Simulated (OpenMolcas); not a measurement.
# CH2NOSi (SMILES O=C=N[SiH2]), step by step, part 3 of 4

OpenMolcas 26.06. The steps go on from the part before.

## (5) An energy scan at SC-NEVPT2(3,3)/ANO-R1 (sfX2C, pt2 variant SC-NEVPT2) (run 4)

Input file step4.input:

```
* CH2NOSi NEVPT2
>>> COPY $CurrDir/step2.RasOrb $Project.RasOrb
>>> ForEach K in (1, 2, 3, 4, 5, 6, 7, 8, 9)

&GATEWAY
  COORD = $CurrDir/point$K.xyz
  BASIS = ANO-R1
  GROUP = NoSym

&SEWARD

&RASSCF
  FILEORB = $Project.RasOrb
  SPIN = 2
  NACTEL = 3 0 0
  INACTIVE = 17
  RAS2 = 3
  ORBLISTING = Nothing

&CASPT2
  SC-NEVPT2
  FROZEN = 8
>>> EndDo
```

Run with:

```bash
export MOLCAS_MEM=1860
pymolcas step4.input > step4.log
```

Output:

```text
--- Start Module: gateway ---

                                              &GATEWAY

                       available to each process: 1.9 GB of memory, 1 thread

++    Symmetry information:
      ---------------------

                    Character Table for C1

                             E
                    a        1  x, y, xy, Rz, z, xz, Ry, yz, Rx, I
--

++    Basis set information:
      ----------------------

      Basis set label: O.ANO-R...3S2P1D.

      Electronic valence basis set:
      ------------------
      Associated Effective Charge   8.000000 au
      Associated Actual Charge      8.000000 au
      Nuclear Model: Finite nucleus - Gaussian distribution
        Gaussian exponent, Xi/bohr**(-2):  5.86314E+08

      Shell  nPrim  nBasis  Cartesian Spherical Contaminant
         s      13       3        X
         p       8       2        X
         d       4       1                 X

      Basis set label: C.ANO-R...3S2P1D.

      Electronic valence basis set:
      ------------------
      Associated Effective Charge   6.000000 au
      Associated Actual Charge      6.000000 au
      Nuclear Model: Finite nucleus - Gaussian distribution
        Gaussian exponent, Xi/bohr**(-2):  6.80775E+08

      Shell  nPrim  nBasis  Cartesian Spherical Contaminant
         s      12       3        X
         p       7       2        X
         d       3       1                 X

      Basis set label: N.ANO-R...3S2P1D.

      Electronic valence basis set:
      ------------------
      Associated Effective Charge   7.000000 au
      Associated Actual Charge      7.000000 au
      Nuclear Model: Finite nucleus - Gaussian distribution
        Gaussian exponent, Xi/bohr**(-2):  6.28656E+08

      Shell  nPrim  nBasis  Cartesian Spherical Contaminant
         s      13       3        X
         p       8       2        X
         d       4       1                 X

      Basis set label: SI.ANO-R...4S3P1D.

      Electronic valence basis set:
      ------------------
      Associated Effective Charge  14.000000 au
      Associated Actual Charge     14.000000 au
      Nuclear Model: Finite nucleus - Gaussian distribution
        Gaussian exponent, Xi/bohr**(-2):  4.34677E+08

      Shell  nPrim  nBasis  Cartesian Spherical Contaminant
         s      16       4        X
         p      11       3        X
         d       7       1                 X

      Basis set label: H.ANO-R...2S1P.

      Electronic valence basis set:
      ------------------
      Associated Effective Charge   1.000000 au
      Associated Actual Charge      1.000000 au
      Nuclear Model: Finite nucleus - Gaussian distribution
        Gaussian exponent, Xi/bohr**(-2):  2.12482E+09

      Shell  nPrim  nBasis  Cartesian Spherical Contaminant
         s       7       2        X
         p       4       1        X
--

++    Molecular structure info:
      -------------------------

                    ************************************************
                    **** Cartesian Coordinates / bohr, angstrom ****
                    ************************************************

     Center  Label                x              y              z                     x              y              z
        1      O1               2.237241      -3.710691       2.861590              1.183897      -1.963613       1.514288
        2      C2               1.403494      -2.108392       1.604922              0.742697      -1.115713       0.849288
        3      N3               0.586754      -0.421056       0.345986              0.310497      -0.222813       0.183088
        4      SI4             -1.113243       1.235289      -1.835703             -0.589103       0.653687      -0.971412
        5      H5               0.493785       2.294505      -3.475395              0.261300       1.214200      -1.839100
        6      H6              -2.638630       3.176227      -0.496832             -1.396303       1.680787      -0.262912

                    ***************************************
                    *    InterNuclear Distances / bohr    *
                    ***************************************

               1 O1            2 C2            3 N3            4 SI4           5 H5            6 H6
    1 O1       0.000000
    2 C2       2.200389        0.000000
    3 N3       4.458034        2.258116        0.000000
    4 SI4      7.599541        5.417755        3.223854        0.000000
    5 H5       8.902775        6.784003        4.688909        2.528453        0.000000
    6 H6       9.082002        6.977344        4.904477        2.808313        4.411497        0.000000

                    *******************************************
                    *    InterNuclear Distances / angstrom    *
                    *******************************************

               1 O1            2 C2            3 N3            4 SI4           5 H5            6 H6
    1 O1       0.000000
    2 C2       1.164395        0.000000
    3 N3       2.359090        1.194943        0.000000
    4 SI4      4.021504        2.866952        1.705990        0.000000
    5 H5       4.711145        3.589940        2.481264        1.337999        0.000000
    6 H6       4.805988        3.692252        2.595337        1.486095        2.334463        0.000000

                    **************************************
                    *    Valence Bond Angles / degree    *
                    **************************************
                          Atom centers                 Phi
                      1 O1       2 C2       3 N3       178.34
                      5 H5       4 SI4      6 H6       111.40
--

[... 124 lines left out ...]
                                         RASSCF iterations: Energy and convergence statistics
[... 22 lines left out ...]
      conf/sym  111     Coeff  Weight
[... 24 lines left out ...]
      Final state energy(ies):
[... 105 lines left out ...]
      Spin density orbitals for root   1 are written to the SPDORB.1 file
[... 93 lines left out ...]
      Reference energy:        -458.0436756137
[... 16 lines left out ...]
      Total energy:            -458.5783887807
[... 294 lines left out ...]
      Convergence after 11 iterations
[... 16 lines left out ...]
      Natural orbitals and occupation numbers for root  1
[... 23 lines left out ...]
::    RASSCF root number  1 Total energy:   -458.05358259
[... 114 lines left out ...]
 ###    WARNING: User changed nr of frozen orbitals.                         ###
[... 84 lines left out ...]
      Total energy:            -458.5884776932
[... 15 lines left out ...]
      Reference weight:           0.84923
[... 299 lines left out ...]
      Note: transformation to natural orbitals
[... 12 lines left out ...]
      *                                                    Final results                                                     *
[... 20 lines left out ...]
      Von Neumann Entropy (Root   1) =  0.60003
[... 159 lines left out ...]
      Imaginary shift                            0.00
[... 40 lines left out ...]
      Reference weight:           0.84824
[... 27 lines left out ...]
::    SC-NEVPT2 Root  1     Total energy:   -458.58290977
[... 288 lines left out ...]
      printout of CI-coefficients larger than  0.05 for root  1
[... 13 lines left out ...]
++    Final optimization conditions:
[... 46 lines left out ...]
      Dipole Moment (debye):
[... 148 lines left out ...]
 Compute H0 matrices for state    1
[... 29 lines left out ...]
  FINAL SC-NEVPT2 RESULT:
[... 220 lines left out ...]
      Nuclear repulsion energy =  128.12349776
[... 89 lines left out ...]
      energy=    -457.997500
[... 18 lines left out ...]
      RASSCF energy for state  1                   -457.99749980
[... 112 lines left out ...]
      Natural orbitals for root   1 are written to the RASORB.1 file
[... 92 lines left out ...]
  FINAL PC-NEVPT2 RESULT:
[... 15 lines left out ...]
      Reference energy:        -457.9974997971
[... 286 lines left out ...]
                                         RASSCF iterations: Energy and convergence statistics
[... 22 lines left out ...]
      conf/sym  111     Coeff  Weight
[... 28 lines left out ...]
      Final state energy(ies):
[... 104 lines left out ...]
      Spin density orbitals for root   1 are written to the SPDORB.1 file
[... 93 lines left out ...]
      Reference energy:        -457.9665306143
[... 16 lines left out ...]
      Total energy:            -458.5000797157
[... 293 lines left out ...]
      Convergence after 16 iterations
[... 18 lines left out ...]
      Natural orbitals and occupation numbers for root  1
[... 23 lines left out ...]
::    RASSCF root number  1 Total energy:   -457.95463969
[... 114 lines left out ...]
 ###    WARNING: User changed nr of frozen orbitals.                         ###
[... 84 lines left out ...]
      Total energy:            -458.4843945549
[... 15 lines left out ...]
      Reference weight:           0.84849
[... 299 lines left out ...]
      Note: transformation to natural orbitals
[... 12 lines left out ...]
      *                                                    Final results                                                     *
[... 20 lines left out ...]
      Von Neumann Entropy (Root   1) =  0.79052
[... 159 lines left out ...]
      Imaginary shift                            0.00
[... 40 lines left out ...]
      Reference weight:           0.84948
[... 27 lines left out ...]
::    SC-NEVPT2 Root  1     Total energy:   -458.48348078
[... 288 lines left out ...]
      printout of CI-coefficients larger than  0.05 for root  1
[... 12 lines left out ...]
++    Final optimization conditions:
[... 46 lines left out ...]
      Dipole Moment (debye):
[... 12 lines left out ...]
      ---------------------------------------------------

++    Molecular charges:
      ------------------

      Mulliken spin population per centre
      ---------------------------

                O1      C2      N3      SI4     H5      H6
      Total    0.0000  0.0000 -0.0001 -0.0009  1.0012 -0.0001

      Total electronic spin=    1.000000
--

      LoProp population analysis for root number:  1
      -----------------------------------------------

++    LoProp analysis:
      ----------------

++    Static properties:
      ------------------

      LoProp Charges per center

                   O1       C2       N3       SI4      H5       H6
      Nuclear      8.0000   6.0000   7.0000  14.0000   1.0000   1.0000
      Electronic  -8.3186  -5.5007  -7.5140 -13.5892  -1.0008  -1.0767

      Total       -0.3186   0.4993  -0.5140   0.4108  -0.0008  -0.0767
--

      Natural Bond Order analysis for root number:  1

++    Natural Bond Order analysis
      ---------------------------
      Based on LoProp computed density
      -------------------------------------------------------------------------------------
      Atom A       Atom B       Bond Order
        SI4          H6             0.819
      -------------------------------------------------------------------------------------
      NBO located      1.638 electrons involved in    1 bonds.
      NBO located      0.999 non-bonded electrons on atom O1
      NBO located      0.984 non-bonded electrons on atom O1
      NBO located      0.933 non-bonded electrons on atom O1
      NBO located      0.993 non-bonded electrons on atom C2
      NBO located      0.998 non-bonded electrons on atom N3
      NBO located      0.965 non-bonded electrons on atom N3
      NBO located      0.971 non-bonded electrons on atom SI4
      NBO located      1.000 non-bonded electrons on atom SI4
      NBO located      0.998 non-bonded electrons on atom SI4
      NBO located      0.999 non-bonded electrons on atom SI4
      NBO located      0.999 non-bonded electrons on atom SI4
      The remaining    8.275 electrons are to be considered as diffuse
--

--

      Average orbitals are written to the RASORB file
      Natural orbitals for root   1 are written to the RASORB.1 file
      Spin density orbitals for root   1 are written to the SPDORB.1 file

--- Stop Module: rasscf /rc=_RC_ALL_IS_WELL_ ---
--- Module rasscf spent 3 seconds ---

--- Start Module: caspt2 ---

                                              &CASPT2

                       available to each process: 1.9 GB of memory, 1 thread

 ###############################################################################
 ###    WARNING: User changed nr of frozen orbitals.                         ###
 ###############################################################################

++    Wave function specifications:
      -----------------------------

      Number of closed shell electrons          18
      Number of electrons in active shells       3
      Max number of holes in RAS1 space          0
      Max number of electrons in RAS3 space      0
      Number of inactive orbitals                9
      Number of active orbitals                  3
      Number of secondary orbitals              50
      Spin quantum number                      0.5
      State symmetry                             1
      Number of CSFs                             8
      Number of CASSCF root(s) available         1
      NEVPT2 state passed to geometry opt.       1
      A file JOBMIX will be created
      This is a CASSCF or RASSCF reference function
--

++    Orbital specifications:
      -----------------------

      Symmetry species                           1
                                                 a
      Frozen orbitals                            8
      Inactive orbitals                          9
      Active orbitals                            3
      Secondary orbitals                        50
      Deleted orbitals                           0
      Number of basis functions                 70
--

++    NEVPT2 specifications:
      ----------------------

      Type of calculation                        SS-NEVPT2
      Internal contraction for energies          partially and strongly contracted
                                                 (PC-NEVPT2 and SC-NEVPT2)
      Denominator threshold for SC-NEVPT2        1.00E-09
      Fock operator                              state-specific
      0th-order Hamiltonian                      DYALL
      IPEA shift                                 0.00
      Real shift                                 0.00
      Imaginary shift                            0.00
      The input orbitals will be transformed to quasi-canonical
--

--------------------------------------------------------------------------------
 Estimated memory requirements:
  POLY3 :                   250248
  RHS:                      326544
  SIGMA :                   387700
  PRPCTL:                        0
 Available workspace:    232487222

++ NEVPT2 computation for group   1

********************************************************************************
 Multi-State initialization phase begins for group   1
--------------------------------------------------------------------------------
********************************************************************************
 Compute H0 matrices for state    1
--------------------------------------------------------------------------------
--------------------------------------------------------------------------------
 H0 matrices have been computed.

********************************************************************************
  NEVPT2 EQUATION SOLUTION
--------------------------------------------------------------------------------

  Total nr of NEVPT2 parameters:
   Before reduction:      202521
   After  reduction:      196599

 Variance of |WF0>:       1.9267916991
-----------------------------------------------------------------------------------------------------------------------------

  FINAL PC-NEVPT2 RESULT:

      Reference energy:        -457.9557603245
      E2 (Non-variational):      -0.5276869452
      E2 (Variational):          -0.5276869452
      Total energy:            -458.4834472697
      Residual norm:              0.0000000000
      Reference weight:           0.84966

      Contributions to the PC-NEVPT2 correlation energy
      Active & Virtual Only:         -0.0069944573
      One Inactive Excited:          -0.0221245008
      Two Inactive Excited:          -0.4985679871

  FINAL SC-NEVPT2 RESULT:

      Reference energy:        -457.9557603245
      E2 (Non-variational):      -0.5276716019
      E2 (Variational):          -0.5276716019
      Total energy:            -458.4834319265
      Residual norm:              0.0000000000
      Reference weight:           0.84969

      Contributions to the SC-NEVPT2 correlation energy
      Active & Virtual only:         -0.0069939063
      One Inactive Excited:          -0.0221109157
      Two Inactive Excited:          -0.4985667800

   (Skip denominator check etc. with SC-NEVPT2 wavefunction)

   (Skipping property calculation,
    use PROP keyword to activate)
--

  Total SC-NEVPT2 energies:
::    SC-NEVPT2 Root  1     Total energy:   -458.48343193

  A NEW JOBIPH FILE NAMED 'JOBMIX' IS PREPARED.
********************************************************************************
--- Stop Module: caspt2 /rc=_RC_ALL_IS_WELL_ ---

>>> END FOREACH

.##################.
.# Happy landing! #.
.##################.

    Timing: Wall=118.98 User=105.20 System=13.27
```

It took 2 min on 1 thread of Intel Xeon Platinum 8259CL at 2.50GHz (Skylake/Cascade Lake), shared host; peak memory 0.44 GiB.

The scan, from its lowest point:

```csv
H5–Si4 (Å),energy (kJ/mol)
1.338,25.5
1.486,0.0
1.635,13.6
1.858,66.4
2.155,149.2
2.527,231.1
2.972,272.4
3.567,274.7
4.459,274.8
```

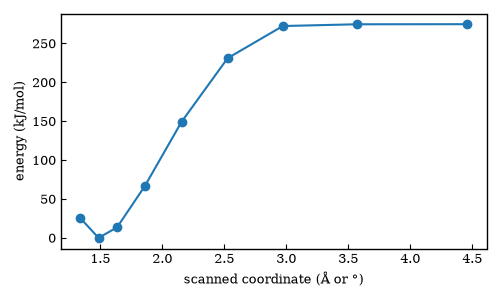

Energy along the scan.

[end of part 3 of 4]
